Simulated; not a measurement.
# Structure of BiBr₃

BiBr₃, tetragonal, space group P4mm (No. 99), with a = 5.586 Å and c = 5.871 Å. This is the relaxed structure, by PBEsol.

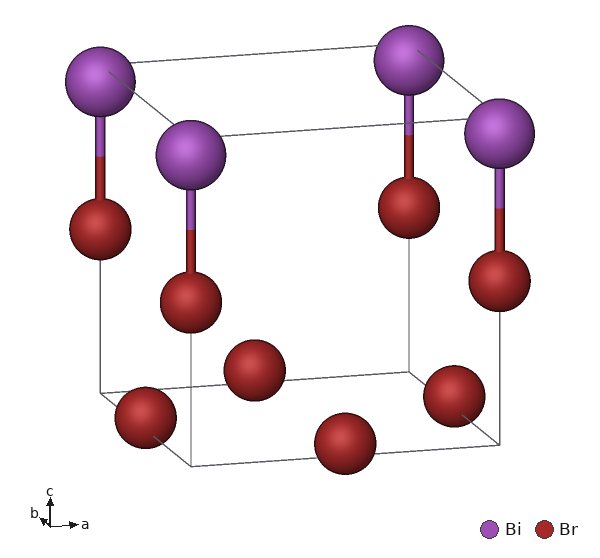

The picture shows more atoms than one cell owns: a corner is shared by eight cells, an edge by four and a face by two. That gives:

| element | place | drawn | share of each | atoms |
| --- | --- | --- | --- | --- |
| Bi | on an edge | 4 | 1/4 | 1 |
| Br | on an edge | 4 | 1/4 | 1 |
| Br | on a face | 4 | 1/2 | 2 |

So the cell holds 1 Bi and 3 Br, which is one formula unit of BiBr₃.

Its volume is 183.21 Å³ and the atoms in it weigh 448.69 u, so the density is 448.69 × 1.6605 / 183.21 = 4.07 g/cm³.

This arrangement was built for the calculation; it isn't taken from a measured crystal.

Run time: 1.7 min on 4 threads of Arm Neoverse N1, shared host (cell relaxation, PBEsol, BiBr3, 4 atoms, k-mesh 6×6×6, cutoff 420 eV).
